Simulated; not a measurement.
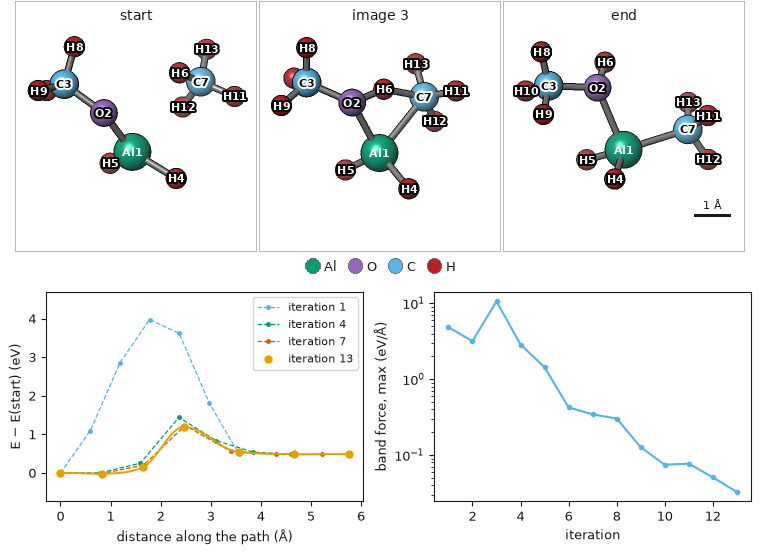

A search for the minimum-energy path of C$_{2}$H$_{9}$AlO, made up at the start of CH5AlO and CH4 by the nudged elastic band. Images are numbered from 0 (start) to 6 (end). The plot follows the band through its iterations. The picture is a ball-and-stick view, seen at a tilt.

These are results of an electronic-structure code, RKS PBE0-D4/def2-SVP, not measurements. Set-up: 5 movable images; climbing image.

Q: How did the profile develop, and is the result final?

A: The run is converged, with reservations. The band converged in 13 iterations. The largest component of the band force went from 4.8 to 0.033 eV/Å. The climbing image converged on the top of the path. The largest force component is 0.42 eV/Å at the start and 0.54 eV/Å at the end; unless such forces sit on atoms held in place, that end is no minimum, and the barrier measured from it can be far off. The first iteration put the highest image at 3.98 eV. Forward barrier 1.20 eV, backward barrier 0.71 eV, with image 3 at the top; the reaction energy is +0.49 eV. Image 1 lies below both ends, at −0.02 eV, so an end isn't at the bottom of its valley.

Limits of the set-up: the start holds two separate molecules, 2.6 Å apart at their closest, whose relative position is a soft coordinate.

Cost: 2 min on 4 threads of Arm Neoverse V1, with other jobs on the host.
